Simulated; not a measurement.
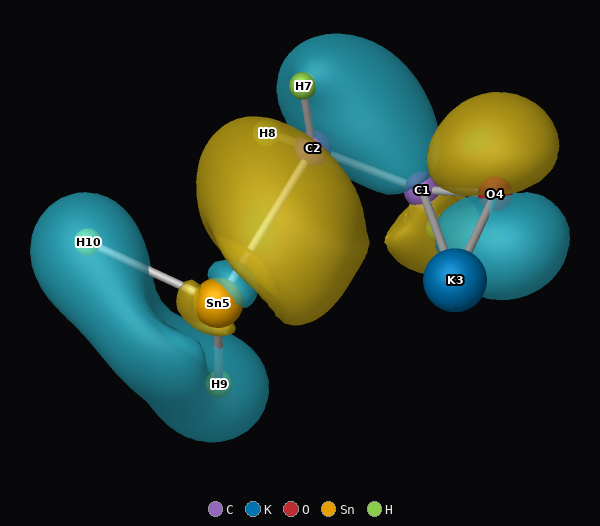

Figure. C2H5KOSn. The HOMO−1 at ±0.1 Å⁻³ᐟ² (yellow and cyan are the two phases), seen at an oblique angle.

Geometry: B3LYP-D3(BJ)/def2-SVP; core potentials replace the inner electrons of Sn.

Theory: isolated molecule in a Gaussian basis; Kohn-Sham density functional theory, functional PBE0.

```xyz
10

C    -2.4654    0.4123    1.1383
C    -1.9677    1.7388    1.2978
K     0.1290   -0.7912   -0.4874
O    -2.2256   -0.3561    0.1832
Sn    0.2575    1.3613    2.2023
H    -3.0577    0.0124    1.9975
H    -1.7128    2.2689    0.3714
H    -2.4624    2.3527    2.0566
H    -0.3318    0.8171    3.7858
H     0.4336    3.0628    2.6504
```

Where does this orbital lie, and at what energy?

Answer. It lies mainly on C2 (about 30 %), O4 (about 25 %), Sn5 (about 20 %) and C1 (about 10 %). Its energy is −6.63 eV.

Timing: the run behind this (10 atoms in its input) needed 15 s on 2 threads of Arm Neoverse V1. The host was shared, so the time is rough. The program was a development build.
